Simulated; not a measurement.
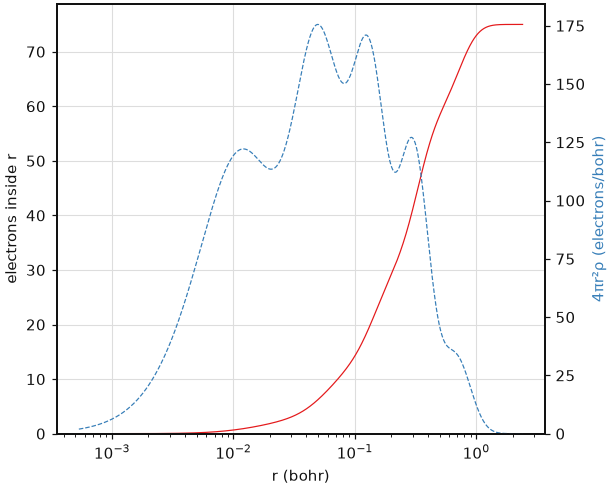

The plutonium ion Pu¹⁹⁺; electrons: [Xe] 4f14 5d7. Level of theory: non-relativistic Kohn-Sham, LDA (Slater exchange, Perdew-Wang correlation), spin-unpolarised, spherical densities, point nucleus. Computed with the in-house radial solver.

The plot shows the number of electrons inside radius r (solid) and the radial density 4πr²ρ (dashed).

**Describe it and give its main numbers.**

The count levels off at 75 electrons. Half of them lie within 0.272 bohr, 90 % within 0.751 bohr and 99 % within 1.16 bohr. The radial density has minima at 0.0205, 0.0818 and 0.215 bohr, where the count stands at 1.9, 11.4 and 30.9; these part the shells that the density resolves.

Run time: the run behind this needed 0.12 s of wall time on one thread (processor not recorded).
